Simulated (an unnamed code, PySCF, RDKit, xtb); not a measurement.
# C3H11FGaN: ranking a sample of isomers, part 2 of 4

A sample of isomers of C3H11FGaN is drawn. Aim: find which of them has the lowest free energy at 298.15 K, then its properties. The sample is small against all isomers, and the most stable one of this formula need not be in it.

xtb, the unnamed code and PySCF; isolated molecules. Earlier steps stand in the parts before.

**5. Relaxing the best candidates**

3 candidates are relaxed at r2SCAN-D4/def2-SVP (chosen among the lowest in one piece, one conformer a pattern). The first, c673d:

Contents of input.yaml:

```yaml
crystal:
  periodic: [false, false, false]
  atoms:
    - symbol: C
      position_ang: [2.017235, 0.243654, -1.631095]
    - symbol: C
      position_ang: [1.153726, 0.378409, -0.384234]
    - symbol: C
      position_ang: [0.679765, -0.991863, 0.102732]
    - symbol: F
      position_ang: [0.458298, -3.504907, -1.958179]
    - symbol: Ga
      position_ang: [-0.307598, -2.018897, -1.352734]
    - symbol: N
      position_ang: [-1.746730, -3.402965, -0.369012]
    - symbol: H
      position_ang: [2.345972, 1.216105, -1.993118]
    - symbol: H
      position_ang: [2.894183, -0.369226, -1.422397]
    - symbol: H
      position_ang: [1.438857, -0.250753, -2.422800]
    - symbol: H
      position_ang: [0.285839, 1.004502, -0.616159]
    - symbol: H
      position_ang: [1.723669, 0.882198, 0.404523]
    - symbol: H
      position_ang: [1.549032, -1.586289, 0.411659]
    - symbol: H
      position_ang: [0.059771, -0.863860, 0.997969]
    - symbol: H
      position_ang: [-1.249171, -1.464973, -2.460614]
    - symbol: H
      position_ang: [-1.169505, -4.023218, 0.196742]
    - symbol: H
      position_ang: [-2.075243, -3.950081, -1.164101]
    - symbol: H
      position_ang: [-2.549280, -3.107284, 0.179686]
basis:
  gaussian:
    orbitals: def2-SVP
relax:
  f_tol: 0.006
hamiltonian:
  xc: r2scan
  dispersion: d4
scf:
  lower_state_search: off
```

Started as:

```sh
dft run input.yaml --threads 4 --pin off --max-ram 7830MiB --events-out events.jsonl --progress --plain --runs-dir runs
```

Standard output:

```text
Warning: RAYON_NUM_THREADS=4 ignored (pool sized by the plan → 4); use --threads N
The last accepted step is kept in runs//last_step.txt (removed where the run ends without a failure and the disk answers)
Functional definition: r2SCAN
  name "r2SCAN"
  parameter k0 = 0.174
  parameter k1 = 0.065
  parameter a1 = 4.9479
  exchange = r2scan_x(k0 = k0, k1 = k1, a1 = a1)
  correlation = r2scan_c
these checks for a lower state are left out or cut short: stability, starts, cluster_reference, orbital_swaps, neighbouring_geometries, increment
1787 factors; their error is unknown
mean field evaluation 1: about -59844.5922 eV, gradient 8.7e1 eV
mean field evaluation 2: about -59822.8022 eV, gradient 1.3e2 eV
mean field evaluation 4: about -59860.7708 eV, gradient 8.0e0 eV
mean field evaluation 8: about -59860.8937 eV, gradient 1.5e-1 eV
mean field evaluation 16: about -59860.8079 eV, gradient 4.5e-4 eV
mean field -59860.80789162 eV, -2199.8441149041 hartree, gradient 5.5e-6 eV, S^2 0.000000; 0 other end points of the search recorded, 0 dependent functions left out
the calculation of the forces begins
reference -59860.80790561 eV, -2199.8441154182 hartree; 38, 38 occupied and 119, 119 virtual orbitals, 1787 factors
relax step   1: F+E_penalty+E_count = -59860.89900898 eV  Δ(F+E_penalty+E_count) = +0.000e0 eV  max|allowed force component| = 7.919e-1 eV/Å  Δτ_max = 0.0000 Å  (19 SCF iters, accepted)
these checks for a lower state are left out or cut short: stability, starts, cluster_reference, orbital_swaps, neighbouring_geometries, increment
1787 factors; their error is unknown
mean field -59860.89715110 eV, -2199.8473951294 hartree, gradient 2.3e-6 eV, S^2 0.000000; 0 other end points of the search recorded, 0 dependent functions left out
the calculation of the forces begins
reference -59860.89716502 eV, -2199.8473956411 hartree; 38, 38 occupied and 119, 119 virtual orbitals, 1787 factors
relax step   2: F+E_penalty+E_count = -59860.98905388 eV  Δ(F+E_penalty+E_count) = -9.004e-2 eV  max|allowed force component| = 3.430e-1 eV/Å  Δτ_max = 0.1277 Å  (19 SCF iters, accepted)
these checks for a lower state are left out or cut short: stability, starts, cluster_reference, orbital_swaps, neighbouring_geometries, increment
1787 factors; their error is unknown
mean field evaluation 32: about -59860.9945 eV, gradient 3.9e-2 eV
mean field -59860.91313014 eV, -2199.8479823484 hartree, gradient 1.8e-6 eV, S^2 0.000000; 0 other end points of the search recorded, 0 dependent functions left out
the calculation of the forces begins
reference -59860.91314402 eV, -2199.8479828585 hartree; 38, 38 occupied and 119, 119 virtual orbitals, 1787 factors
relax step   3: F+E_penalty+E_count = -59861.00534405 eV  Δ(F+E_penalty+E_count) = -1.629e-2 eV  max|allowed force component| = 1.474e-1 eV/Å  Δτ_max = 0.0881 Å  (19 SCF iters, accepted)
[... from here on, the SCF cycles and remarks between the steps are left out ...]
relax step   4: F+E_penalty+E_count = -59861.00856528 eV  Δ(F+E_penalty+E_count) = -3.221e-3 eV  max|allowed force component| = 1.009e-1 eV/Å  Δτ_max = 0.0466 Å  (20 SCF iters, accepted)
relax step   5: F+E_penalty+E_count = -59861.00972887 eV  Δ(F+E_penalty+E_count) = -1.164e-3 eV  max|allowed force component| = 4.665e-2 eV/Å  Δτ_max = 0.0217 Å  (20 SCF iters, accepted)
relax step   6: F+E_penalty+E_count = -59861.01012326 eV  Δ(F+E_penalty+E_count) = -3.944e-4 eV  max|allowed force component| = 1.598e-2 eV/Å  Δτ_max = 0.0197 Å  (20 SCF iters, accepted)
relax step   7: F+E_penalty+E_count = -59861.01025650 eV  Δ(F+E_penalty+E_count) = -1.332e-4 eV  max|allowed force component| = 9.686e-3 eV/Å  Δτ_max = 0.0183 Å  (20 SCF iters, accepted)
relax step   8: F+E_penalty+E_count = -59861.01032366 eV  Δ(F+E_penalty+E_count) = -6.716e-5 eV  max|allowed force component| = 8.701e-3 eV/Å  Δτ_max = 0.0130 Å  (20 SCF iters, accepted)
relax step   9: F+E_penalty+E_count = -59861.01007976 eV  Δ(F+E_penalty+E_count) = +2.439e-4 eV  max|allowed force component| = 9.636e-2 eV/Å  Δτ_max = 0.0826 Å  (19 SCF iters, rejected (line search))
relax step  10: F+E_penalty+E_count = -59861.01057810 eV  Δ(F+E_penalty+E_count) = -2.544e-4 eV  max|allowed force component| = 2.418e-2 eV/Å  Δτ_max = 0.0368 Å  (19 SCF iters, accepted)
relax step  11: F+E_penalty+E_count = -59861.01086393 eV  Δ(F+E_penalty+E_count) = -2.858e-4 eV  max|allowed force component| = 4.374e-2 eV/Å  Δτ_max = 0.0406 Å  (19 SCF iters, accepted)
relax step  12: F+E_penalty+E_count = -59861.01045787 eV  Δ(F+E_penalty+E_count) = +4.061e-4 eV  max|allowed force component| = 1.555e-1 eV/Å  Δτ_max = 0.0653 Å  (19 SCF iters, rejected (line search))
relax step  13: F+E_penalty+E_count = -59861.01100776 eV  Δ(F+E_penalty+E_count) = -1.438e-4 eV  max|allowed force component| = 6.537e-2 eV/Å  Δτ_max = 0.0319 Å  (20 SCF iters, accepted)
relax step  14: F+E_penalty+E_count = -59861.01106526 eV  Δ(F+E_penalty+E_count) = -5.750e-5 eV  max|allowed force component| = 5.988e-2 eV/Å  Δτ_max = 0.0067 Å  (21 SCF iters, accepted)
relax step  15: F+E_penalty+E_count = -59861.01186438 eV  Δ(F+E_penalty+E_count) = -7.991e-4 eV  max|allowed force component| = 1.489e-1 eV/Å  Δτ_max = 0.0669 Å  (19 SCF iters, accepted)
relax step  16: F+E_penalty+E_count = -59861.01272484 eV  Δ(F+E_penalty+E_count) = -8.605e-4 eV  max|allowed force component| = 1.531e-1 eV/Å  Δτ_max = 0.0489 Å  (19 SCF iters, accepted)
relax step  17: F+E_penalty+E_count = -59861.01412666 eV  Δ(F+E_penalty+E_count) = -1.402e-3 eV  max|allowed force component| = 1.615e-1 eV/Å  Δτ_max = 0.0504 Å  (19 SCF iters, accepted)
relax step  18: F+E_penalty+E_count = -59861.01595430 eV  Δ(F+E_penalty+E_count) = -1.828e-3 eV  max|allowed force component| = 2.191e-1 eV/Å  Δτ_max = 0.0794 Å  (19 SCF iters, accepted)
relax step  19: F+E_penalty+E_count = -59861.01812255 eV  Δ(F+E_penalty+E_count) = -2.168e-3 eV  max|allowed force component| = 2.342e-1 eV/Å  Δτ_max = 0.0731 Å  (18 SCF iters, accepted)
relax step  20: F+E_penalty+E_count = -59861.02120754 eV  Δ(F+E_penalty+E_count) = -3.085e-3 eV  max|allowed force component| = 2.088e-1 eV/Å  Δτ_max = 0.0674 Å  (19 SCF iters, accepted)
relax step  21: F+E_penalty+E_count = -59861.02785031 eV  Δ(F+E_penalty+E_count) = -6.643e-3 eV  max|allowed force component| = 3.786e-2 eV/Å  Δτ_max = 0.1156 Å  (19 SCF iters, accepted)
relax step  22: F+E_penalty+E_count = -59861.01469639 eV  Δ(F+E_penalty+E_count) = +1.315e-2 eV  max|allowed force component| = 7.775e-1 eV/Å  Δτ_max = 0.1999 Å  (18 SCF iters, rejected (line search))
relax step  23: F+E_penalty+E_count = -59861.03146129 eV  Δ(F+E_penalty+E_count) = -3.611e-3 eV  max|allowed force component| = 3.962e-2 eV/Å  Δτ_max = 0.1000 Å  (19 SCF iters, accepted)
relax step  24: F+E_penalty+E_count = -59861.03235334 eV  Δ(F+E_penalty+E_count) = -8.921e-4 eV  max|allowed force component| = 2.569e-1 eV/Å  Δτ_max = 0.0975 Å  (18 SCF iters, accepted)
relax step  25: F+E_penalty+E_count = -59861.03446914 eV  Δ(F+E_penalty+E_count) = -2.116e-3 eV  max|allowed force component| = 5.837e-2 eV/Å  Δτ_max = 0.0139 Å  (20 SCF iters, accepted)
relax step  26: F+E_penalty+E_count = -59861.02476033 eV  Δ(F+E_penalty+E_count) = +9.709e-3 eV  max|allowed force component| = 3.352e-1 eV/Å  Δτ_max = 0.0405 Å  (19 SCF iters, rejected (line search))
relax step  27: F+E_penalty+E_count = -59861.03507301 eV  Δ(F+E_penalty+E_count) = -6.039e-4 eV  max|allowed force component| = 1.485e-2 eV/Å  Δτ_max = 0.0200 Å  (20 SCF iters, accepted)
relax step  28: F+E_penalty+E_count = -59861.03592026 eV  Δ(F+E_penalty+E_count) = -8.473e-4 eV  max|allowed force component| = 8.868e-2 eV/Å  Δτ_max = 0.0734 Å  (19 SCF iters, accepted)
relax step  29: F+E_penalty+E_count = -59861.03627492 eV  Δ(F+E_penalty+E_count) = -3.547e-4 eV  max|allowed force component| = 4.692e-2 eV/Å  Δτ_max = 0.0357 Å  (19 SCF iters, accepted)
relax step  30: F+E_penalty+E_count = -59861.03653762 eV  Δ(F+E_penalty+E_count) = -2.627e-4 eV  max|allowed force component| = 2.218e-2 eV/Å  Δτ_max = 0.0312 Å  (20 SCF iters, accepted)
relax step  31: F+E_penalty+E_count = -59861.03667726 eV  Δ(F+E_penalty+E_count) = -1.396e-4 eV  max|allowed force component| = 1.726e-2 eV/Å  Δτ_max = 0.0133 Å  (20 SCF iters, accepted)
relax step  32: F+E_penalty+E_count = -59861.03682088 eV  Δ(F+E_penalty+E_count) = -1.436e-4 eV  max|allowed force component| = 1.647e-2 eV/Å  Δτ_max = 0.0215 Å  (20 SCF iters, accepted)
relax step  33: F+E_penalty+E_count = -59861.03699765 eV  Δ(F+E_penalty+E_count) = -1.768e-4 eV  max|allowed force component| = 3.520e-2 eV/Å  Δτ_max = 0.0391 Å  (19 SCF iters, accepted)
relax step  34: F+E_penalty+E_count = -59861.03710444 eV  Δ(F+E_penalty+E_count) = -1.068e-4 eV  max|allowed force component| = 3.576e-2 eV/Å  Δτ_max = 0.0230 Å  (20 SCF iters, accepted)
relax step  35: F+E_penalty+E_count = -59861.03721364 eV  Δ(F+E_penalty+E_count) = -1.092e-4 eV  max|allowed force component| = 3.159e-2 eV/Å  Δτ_max = 0.0319 Å  (20 SCF iters, accepted)
relax step  36: F+E_penalty+E_count = -59861.03726040 eV  Δ(F+E_penalty+E_count) = -4.676e-5 eV  max|allowed force component| = 3.109e-2 eV/Å  Δτ_max = 0.0098 Å  (21 SCF iters, accepted)
relax step  37: F+E_penalty+E_count = -59861.03734420 eV  Δ(F+E_penalty+E_count) = -8.380e-5 eV  max|allowed force component| = 1.055e-2 eV/Å  Δτ_max = 0.0194 Å  (20 SCF iters, accepted)
relax step  38: F+E_penalty+E_count = -59861.03734379 eV  Δ(F+E_penalty+E_count) = +4.128e-7 eV  max|allowed force component| = 1.403e-2 eV/Å  Δτ_max = 0.0303 Å  (20 SCF iters, rejected (line search))
relax step  39: F+E_penalty+E_count = -59861.03737647 eV  Δ(F+E_penalty+E_count) = -3.227e-5 eV  max|allowed force component| = 3.333e-3 eV/Å  Δτ_max = 0.0148 Å  (20 SCF iters, accepted)
relax step  40: F+E_penalty+E_count = -59861.03739682 eV  Δ(F+E_penalty+E_count) = -2.035e-5 eV  max|allowed force component| = 6.645e-3 eV/Å  Δτ_max = 0.0281 Å  (20 SCF iters, accepted)
relax step  41: F+E_penalty+E_count = -59861.03741135 eV  Δ(F+E_penalty+E_count) = -1.453e-5 eV  max|allowed force component| = 6.380e-3 eV/Å  Δτ_max = 0.0266 Å  (20 SCF iters, accepted)
relax step  42: F+E_penalty+E_count = -59861.03742062 eV  Δ(F+E_penalty+E_count) = -9.273e-6 eV  max|allowed force component| = 4.645e-3 eV/Å  Δτ_max = 0.0077 Å  (21 SCF iters, accepted)
relax step  43: F+E_penalty+E_count = -59861.03743831 eV  Δ(F+E_penalty+E_count) = -1.769e-5 eV  max|allowed force component| = 4.612e-3 eV/Å  Δτ_max = 0.0297 Å  (20 SCF iters, accepted)
relax step  44: F+E_penalty+E_count = -59861.03712588 eV  Δ(F+E_penalty+E_count) = +3.124e-4 eV  max|allowed force component| = 6.073e-2 eV/Å  Δτ_max = 0.1340 Å  (19 SCF iters, rejected (line search))
relax step  45: F+E_penalty+E_count = -59861.03745988 eV  Δ(F+E_penalty+E_count) = -2.157e-5 eV  max|allowed force component| = 2.327e-2 eV/Å  Δτ_max = 0.0658 Å  (19 SCF iters, accepted)
relax step  46: F+E_penalty+E_count = -59861.03748601 eV  Δ(F+E_penalty+E_count) = -2.613e-5 eV  max|allowed force component| = 1.779e-2 eV/Å  Δτ_max = 0.0062 Å  (13 SCF iters, accepted)
relax step  47: F+E_penalty+E_count = -59861.03754702 eV  Δ(F+E_penalty+E_count) = -6.101e-5 eV  max|allowed force component| = 1.688e-2 eV/Å  Δτ_max = 0.0215 Å  (20 SCF iters, accepted)
relax step  48: F+E_penalty+E_count = -59861.03658378 eV  Δ(F+E_penalty+E_count) = +9.632e-4 eV  max|allowed force component| = 1.035e-1 eV/Å  Δτ_max = 0.1955 Å  (18 SCF iters, rejected (line search))
relax step  49: F+E_penalty+E_count = -59861.03784663 eV  Δ(F+E_penalty+E_count) = -2.996e-4 eV  max|allowed force component| = 2.981e-2 eV/Å  Δτ_max = 0.0970 Å  (19 SCF iters, accepted)
relax step  50: F+E_penalty+E_count = -59861.03780444 eV  Δ(F+E_penalty+E_count) = +4.220e-5 eV  max|allowed force component| = 6.488e-2 eV/Å  Δτ_max = 0.0789 Å  (19 SCF iters, rejected (line search))
relax step  51: F+E_penalty+E_count = -59861.03810824 eV  Δ(F+E_penalty+E_count) = -2.616e-4 eV  max|allowed force component| = 3.100e-2 eV/Å  Δτ_max = 0.0375 Å  (20 SCF iters, accepted)
relax step  52: F+E_penalty+E_count = -59861.03841716 eV  Δ(F+E_penalty+E_count) = -3.089e-4 eV  max|allowed force component| = 2.224e-2 eV/Å  Δτ_max = 0.0486 Å  (20 SCF iters, accepted)
relax step  53: F+E_penalty+E_count = -59861.03870039 eV  Δ(F+E_penalty+E_count) = -2.832e-4 eV  max|allowed force component| = 3.096e-2 eV/Å  Δτ_max = 0.0744 Å  (19 SCF iters, accepted)
relax step  54: F+E_penalty+E_count = -59861.03884053 eV  Δ(F+E_penalty+E_count) = -1.401e-4 eV  max|allowed force component| = 7.591e-2 eV/Å  Δτ_max = 0.1075 Å  (19 SCF iters, accepted)
relax step  55: F+E_penalty+E_count = -59861.03933049 eV  Δ(F+E_penalty+E_count) = -4.900e-4 eV  max|allowed force component| = 4.316e-2 eV/Å  Δτ_max = 0.0255 Å  (20 SCF iters, accepted)
relax step  56: F+E_penalty+E_count = -59861.03962383 eV  Δ(F+E_penalty+E_count) = -2.933e-4 eV  max|allowed force component| = 2.700e-2 eV/Å  Δτ_max = 0.0159 Å  (20 SCF iters, accepted)
relax step  57: F+E_penalty+E_count = -59861.04007207 eV  Δ(F+E_penalty+E_count) = -4.482e-4 eV  max|allowed force component| = 1.349e-2 eV/Å  Δτ_max = 0.0643 Å  (19 SCF iters, accepted)
relax step  58: F+E_penalty+E_count = -59861.03993763 eV  Δ(F+E_penalty+E_count) = +1.344e-4 eV  max|allowed force component| = 3.614e-2 eV/Å  Δτ_max = 0.1193 Å  (19 SCF iters, rejected (line search))
relax step  59: F+E_penalty+E_count = -59861.04029218 eV  Δ(F+E_penalty+E_count) = -2.201e-4 eV  max|allowed force component| = 1.439e-2 eV/Å  Δτ_max = 0.0584 Å  (19 SCF iters, accepted)
relax step  60: F+E_penalty+E_count = -59861.04032767 eV  Δ(F+E_penalty+E_count) = -3.549e-5 eV  max|allowed force component| = 8.255e-3 eV/Å  Δτ_max = 0.0305 Å  (20 SCF iters, accepted)
these checks for a lower state are left out or cut short: stability, starts, cluster_reference, orbital_swaps, neighbouring_geometries, increment
1787 factors; their error is unknown
mean field -59860.94724141 eV, -2199.8492359145 hartree, gradient 1.6e-6 eV, S^2 0.000000; 0 other end points of the search recorded, 0 dependent functions left out
the calculation of the forces begins
reference -59860.94725506 eV, -2199.8492364161 hartree; 38, 38 occupied and 119, 119 virtual orbitals, 1787 factors
relax step  61: F+E_penalty+E_count = -59861.04034242 eV  Δ(F+E_penalty+E_count) = -1.475e-5 eV  max|allowed force component| = 3.987e-3 eV/Å  Δτ_max = 0.0045 Å  (13 SCF iters, accepted)
Total energy: -59861.04035608 eV, -2199.8526578153 hartree
Atom 0 at     2.172871    -0.083182    -1.549148 Å, force    -0.002416     0.001421     0.003987 eV/Å
Atom 1 at     1.188779     0.347632    -0.464637 Å, force     0.000060    -0.003019    -0.001275 eV/Å
Atom 2 at     0.348735    -0.817393     0.077057 Å, force     0.002296     0.002888    -0.000014 eV/Å
Atom 3 at     0.106660    -2.619034    -2.503386 Å, force    -0.000809     0.001778    -0.000286 eV/Å
Atom 4 at    -0.816513    -1.661432    -1.280644 Å, force     0.002616    -0.003736    -0.003050 eV/Å
Atom 5 at    -1.371315    -3.522485    -0.395158 Å, force    -0.000375    -0.000294     0.002329 eV/Å
Atom 6 at     2.740185     0.772420    -1.949053 Å, force     0.000163    -0.000648     0.000223 eV/Å
Atom 7 at     2.900248    -0.810713    -1.150693 Å, force     0.000548    -0.000113    -0.000153 eV/Å
Atom 8 at     1.658880    -0.582126    -2.387827 Å, force    -0.000499     0.000435    -0.000851 eV/Å
Atom 9 at     0.519629     1.131457    -0.866968 Å, force    -0.000048    -0.000171    -0.000022 eV/Å
Atom 10 at     1.746661     0.833355     0.359055 Å, force     0.000355     0.000074    -0.000251 eV/Å
Atom 11 at     1.020760    -1.598186     0.484714 Å, force    -0.000085    -0.000069     0.000109 eV/Å
Atom 12 at    -0.278158    -0.476600     0.922150 Å, force     0.000032     0.000150    -0.000098 eV/Å
Atom 13 at    -2.169276    -1.120486    -1.868945 Å, force    -0.000433    -0.001298     0.001052 eV/Å
Atom 14 at    -0.984702    -3.703253     0.532380 Å, force     0.000583     0.001642    -0.000867 eV/Å
Atom 15 at    -0.908478    -4.149309    -1.060904 Å, force    -0.001976     0.001860     0.000647 eV/Å
Atom 16 at    -2.366146    -3.750113    -0.379127 Å, force    -0.000010    -0.000901    -0.001479 eV/Å
Dipole moment:    -0.446524    -0.658947     0.776598 e Å
Checks for a lower state left out: stability, starts, cluster_reference, orbital_swaps, neighbouring_geometries, increment
```

Wall time 2.4 min (4 threads of Arm Neoverse V2, shared host); peak memory 0.24 GiB.

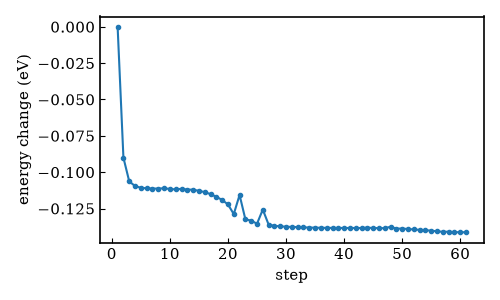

Energy along the run, all evaluated steps.

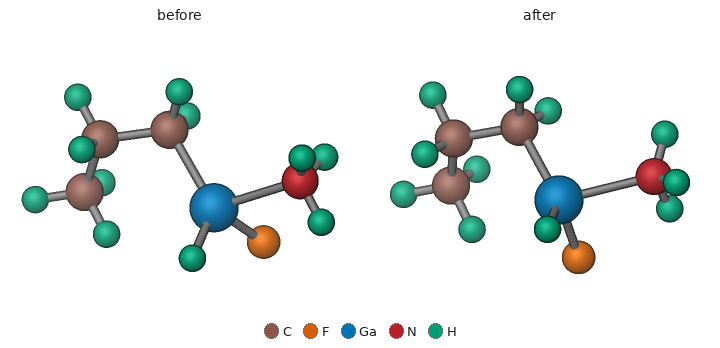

Before and after, at one scale.

After the run. Bond lengths: C1–C2 1.527 Å, C2–C3 1.535 Å, C3–Ga5 1.978 Å, F4–Ga5 1.807 Å, Ga5–N6 2.134 Å, C1–H7 1.102 Å, C1–H8 1.103 Å, C1–H9 1.103 Å, C2–H10 1.106 Å, C2–H11 1.107 Å, C3–H12 1.108 Å, C3–H13 1.106 Å, Ga5–H14 1.571 Å, N6–H15 1.021 Å, N6–H16 1.025 Å, N6–H17 1.021 Å. Some angles: C1–C2–C3 112.9°, C2–C3–Ga5 113.8°, C3–Ga5–F4 112.9°, C3–Ga5–N6 103.9°, F4–Ga5–N6 87.2°, C1–C2–H10 109.4°, C1–C2–H11 109.1°, C3–C2–H10 109.6°, C3–C2–H11 110.3°, C2–C1–H7 111.8°.

[end of part 2 of 4]
